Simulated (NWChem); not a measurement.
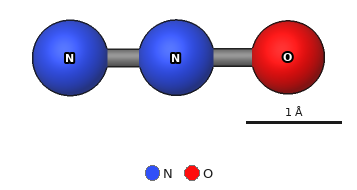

**Figure 1.** The structure as given in the input (ball-and-stick view, seen on its broad side).

## Run report: N2O, single-point calculation

The run: single-point calculation of N2O. Method and program: wB97X-D3/def2-SVPD, RKS, dispersion own D3(0) (NWChem 7.3.0).

The input:
```
start n2o
title "N2O wB97X-D3"
memory total 2200 mb

geometry units bohr noautosym nocenter noautoz
 N    1.84512859  -5.07827991   6.72956039
 N    0.20399594  -3.95478104   6.01564076
 O   -1.51943429  -2.77476046   5.26564626
end

basis spherical bse
 * library def2-SVPD
end

dft
 xc wb97x-d3
 mult 1
 grid fine
 convergence energy 1e-08
 maxiter 100
 mulliken
 noprint "final vectors analysis"
end

task dft energy
```

Machine: 1 thread of Intel Xeon (Emerald Rapids), 16 GiB of memory available, shared host.

Run as:
```bash
nwchem n2o.nw > n2o.out
```

What the program printed:
```
Northwest Computational Chemistry Package (NWChem) 7.3.0
             --------------------------------------------------------

           Job information
           ---------------

    nwchem branch   = 7.3.0
    use scalapack   = T
    input           = n2o.nw
    prefix          = n2o.
    data base       = ./n2o.db
    status          = startup
    nproc           =        1

           Memory information
           ------------------

    heap     =     72089594 doubles =      550.0 Mbytes
    stack    =     72089599 doubles =      550.0 Mbytes
    global   =    144179200 doubles =     1100.0 Mbytes (distinct from heap & stack)
    total    =    288358393 doubles =     2200.0 Mbytes
    verify   = yes
    hardfail = no

           Directory information
           ---------------------

  0 permanent = .
  0 scratch   = .

                                NWChem Input Module
                                -------------------

                                   N2O wB97X-D3
                                   ------------

                             Geometry "geometry" -> ""
                             -------------------------

 Output coordinates in a.u. (scale by  1.000000000 to convert to a.u.)

  No.       Tag          Charge          X              Y              Z
 ---- ---------------- ---------- -------------- -------------- --------------
    1 N                    7.0000     1.84512859    -5.07827991     6.72956039
    2 N                    7.0000     0.20399594    -3.95478104     6.01564076
    3 O                    8.0000    -1.51943429    -2.77476046     5.26564626

      Atomic Mass
      -----------

      N                 14.003070
      O                 15.994910

 Effective nuclear repulsion energy (a.u.)      61.3479928254

            Nuclear Dipole moment (a.u.)
            ----------------------------
        X                 Y               Z
 ---------------- ---------------- ----------------
     2.1883973900   -85.4295103300   131.3415781300

            XYZ format geometry
            -------------------
     3
 geometry
 N                     0.97640007    -2.68731019     3.56113025
 N                     0.10795001    -2.09278015     3.18334023
 O                    -0.80405006    -1.46834011     2.78646020

 ==============================================================================
                                internuclear distances
 ------------------------------------------------------------------------------
       center one      |      center two      | atomic units |       a.u.
 ------------------------------------------------------------------------------
    2 N                |   1 N                |     2.11311  |     2.11311
    3 O                |   2 N                |     2.21927  |     2.21927
 ------------------------------------------------------------------------------
                         number of included internuclear distances:          2
 ==============================================================================

 ==============================================================================
                                 internuclear angles
 ------------------------------------------------------------------------------
        center 1       |       center 2       |       center 3       |  degrees
 ------------------------------------------------------------------------------
    1 N                |   2 N                |   3 O                |   179.99
 ------------------------------------------------------------------------------
                            number of included internuclear angles:          1
 ==============================================================================

 Summary of "ao basis" -> "" (spherical)
 ------------------------------------------------------------------------------
       Tag                 Description            Shells   Functions and Types
 ---------------- ------------------------------  ------  ---------------------
 *                         def2-SVPD                  on all atoms

                                 NWChem DFT Module
                                 -----------------

                                   N2O wB97X-D3

                      Basis "ao basis" -> "ao basis" (spherical)
                      -----
  [basis functions not shown]

 Summary of "ao basis" -> "ao basis" (spherical)
 ------------------------------------------------------------------------------
       Tag                 Description            Shells   Functions and Types
 ---------------- ------------------------------  ------  ---------------------
 N                         def2-SVPD                 8       20   4s2p2d
 O                         def2-SVPD                 9       23   4s3p2d

 Summary of "ao basis" -> "ao basis" (spherical)
 ------------------------------------------------------------------------------
       Tag                 Description            Shells   Functions and Types
 ---------------- ------------------------------  ------  ---------------------
 N                         def2-SVPD                 8       20   4s2p2d
 O                         def2-SVPD                 9       23   4s3p2d

  int_init: cando_txs set to always be  F
  Caching 1-el integrals
  itol2e modified to match energy
  convergence criterion.
  tol_rho modified to match energy
  convergence criterion.

            General Information
            -------------------
          SCF calculation type: DFT
          Wavefunction type:  closed shell.
          No. of atoms     :     3
          No. of electrons :    22
           Alpha electrons :    11
            Beta electrons :    11
          Charge           :     0
          Spin multiplicity:     1
          Use of symmetry is: off; symmetry adaption is: off
          Maximum number of iterations: 100
          This is a Direct SCF calculation.
          AO basis - number of functions:    63
                     number of shells:    25
          Convergence on energy requested:  1.00D-08
          Convergence on density requested:  1.00D-05
          Convergence on gradient requested:  5.00D-04

              XC Information
              --------------
                    wb97x-d3  Method XC Functional
                     Hartree-Fock (Exact) Exchange  1.000
                      wb97x-d3 Exchange Functional  1.000
                   wb97x-d3 Correlation Functional  1.000

           Range-Separation Parameters
           ---------------------------
           Alpha           :  0.20
           Beta            :  0.80
           Gamma           :  0.25
           Short-Range HF  :     F

             Grid Information
             ----------------
          Grid used for XC integration:  fine
          Radial quadrature: Mura-Knowles
          Angular quadrature: Lebedev.
          Tag              B.-S. Rad. Rad. Pts. Rad. Cut. Ang. Pts.
          ---              ---------- --------- --------- ---------
          N                   0.65       70          10.0       590
          O                   0.60       70          10.0       590
          Grid pruning is: on
          Number of quadrature shells:   210
          Spatial weights used:  Erf1

          Convergence Information
          -----------------------
          Convergence aids based upon iterative change in
          total energy or number of iterations.
          Levelshifting, if invoked, occurs when the
          HOMO/LUMO gap drops below (HL_TOL):  1.00D-02
          DIIS, if invoked, will attempt to extrapolate
          using up to (NFOCK): 10 stored Fock matrices.

                    Damping( 0%)  Levelshifting(0.5)       DIIS
                  --------------- ------------------- ---------------
          dE  on:    start            ASAP                start
          dE off:    2 iters        100 iters           100 iters

      Screening Tolerance Information
      -------------------------------
          Density screening/tol_rho:  1.00D-11
          AO Gaussian exp screening on grid/accAOfunc:  18
          CD Gaussian exp screening on grid/accCDfunc:  20
          XC Gaussian exp screening on grid/accXCfunc:  20
          Schwarz screening/accCoul:  1.00D-09

      Dispersion Parameters
      ---------------------

             DFT-D3 Model
          s6 scale factor  :        1.000000000000
          s8 scale factor  :        1.000000000000
          sr6 scale factor :        1.281000000000
          sr8 scale factor :        1.094000000000
              vdW contrib  :       -0.000035082937

      Superposition of Atomic Density Guess
      -------------------------------------

 Sum of atomic energies:        -183.18334218

      Non-variational initial energy
      ------------------------------

 Total energy =    -184.399444
 1-e energy   =    -371.813560
 2-e energy   =     126.066123
 HOMO         =      -0.371418
 LUMO         =       0.076730

   Time after variat. SCF:      0.1

     ---------------------------------------------
      Total Density - Mulliken Population Analysis
     ---------------------------------------------

    Atom       Charge   Shell Charges
 -----------   ------   -------------------------------------------------------
    1 N    7     7.43   1.99  1.13  0.79  0.08  2.21  1.20  0.04 -0.01
    2 N    7     5.89   1.99  0.97  0.15 -0.12  1.93  0.77  0.08  0.10
    3 O    8     8.68   1.99  1.13  0.75  0.05  2.88  1.77  0.08  0.02  0.02
   Time prior to 1st pass:      0.1

 Grid_pts file          = ./n2o.gridpts.0
 Record size in doubles =  12289        No. of grid_pts per rec  =   3070
 Max. records in memory =     46        Max. recs in file   = *********

           Memory utilization after 1st SCF pass:
           Heap Space remaining (MW):       37.97            37969194
          Stack Space remaining (MW):       72.09            72089132

   convergence    iter        energy       DeltaE   RMS-Dens  Diis-err    time
 ---------------- ----- ----------------- --------- --------- ---------  ------
 d= 0,ls=0.0,diis     1   -184.3628171536 -2.46D+02  1.86D-02  1.12D+00     1.1
 d= 0,ls=0.0,diis     2   -184.3464854202  1.63D-02  9.61D-03  1.50D+00     2.0
 d= 0,ls=0.0,diis     3   -184.4721638568 -1.26D-01  1.74D-03  1.49D-02     3.0
 d= 0,ls=0.0,diis     4   -184.4734239390 -1.26D-03  7.15D-04  2.54D-03     3.9
 d= 0,ls=0.0,diis     5   -184.4735316609 -1.08D-04  3.30D-04  1.70D-03     4.9
  Resetting Diis
 d= 0,ls=0.0,diis     6   -184.4736966438 -1.65D-04  9.72D-05  7.05D-06     5.9
 d= 0,ls=0.0,diis     7   -184.4736981853 -1.54D-06  1.37D-05  1.42D-07     6.8
 d= 0,ls=0.0,diis     8   -184.4736981922 -6.83D-09  3.93D-06  1.91D-07     7.8

         Total DFT energy =     -184.473698192159
      One electron energy =     -371.637584120862
           Coulomb energy =      148.013862788453
    Exchange-Corr. energy =      -22.197934602224
 Nuclear repulsion energy =       61.347992825411

    Dispersion correction =       -0.000035082937

 Numeric. integr. density =       22.000000026643

     Total iterative time =      7.7s

     ---------------------------------------------
      Total Density - Mulliken Population Analysis
     ---------------------------------------------

    Atom       Charge   Shell Charges
 -----------   ------   -------------------------------------------------------
    1 N    7     7.28   1.99  1.11  0.85  0.13  2.23  0.92  0.05 -0.01
    2 N    7     6.45   1.99  1.06  0.09 -0.14  2.42  0.73  0.10  0.21
    3 O    8     8.27   1.99  1.13  0.70  0.04  2.80  1.50  0.08  0.03  0.01

     -------------------------------------------
      Total Density - Lowdin Population Analysis
     -------------------------------------------

    Atom       Charge   Shell Charges
 -----------   ------   -------------------------------------------------------
    1 N    7     6.76   1.97  0.75  0.40  0.21  2.04  1.15  0.08  0.16
    2 N    7     7.24   1.97  0.62  0.24  0.14  2.13  1.10  0.19  0.86
    3 O    8     8.00   1.97  0.87  0.49  0.13  2.63  1.48  0.18  0.04  0.20

 center of mass
 --------------
 x =   0.09978897 y =  -3.88337616 z =   5.97020939

 moments of inertia (a.u.)
 ------------------
          55.766402745790          58.020181977236         -36.872631630550
          58.020181977236         100.788444402941          25.244591047795
         -36.872631630550          25.244591047795         124.468270362570

     Multipole analysis of the density
     ---------------------------------

     L   x y z        total         alpha         beta         nuclear
     -   - - -        -----         -----         ----         -------
     0   0 0 0     -0.000000    -11.000000    -11.000000     22.000000

     1   1 0 0      0.051710     -1.068344     -1.068344      2.188397
     1   0 1 0     -0.035426     42.697042     42.697042    -85.429510
     1   0 0 1      0.022534    -65.659522    -65.659522    131.341578

     2   2 0 0    -13.117245    -27.854743    -27.854743     42.592241
     2   1 1 0      1.004771     19.257056     19.257056    -37.509342
     2   1 0 1     -0.457440    -15.979753    -15.979753     31.502066
     2   0 2 0    -11.914172   -181.756538   -181.756538    351.598904
     2   0 1 1      0.227072    261.435131    261.435131   -522.643190
     2   0 0 2    -11.426772   -401.783717   -401.783717    792.140662

 Task  times  cpu:        7.8s     wall:        7.8s
 Total times  cpu:        7.8s     wall:        7.8s
```

Results in brief:

| quantity | value |
| --- | --- |
| outcome | converged |
| total energy | −184.473698 hartree |
| dispersion energy | −0.000035 hartree |
| basis functions | 63 |
| dipole moment | 0.17 D |
| wall time | 8.4 s |
| peak memory | 0.11 GiB |
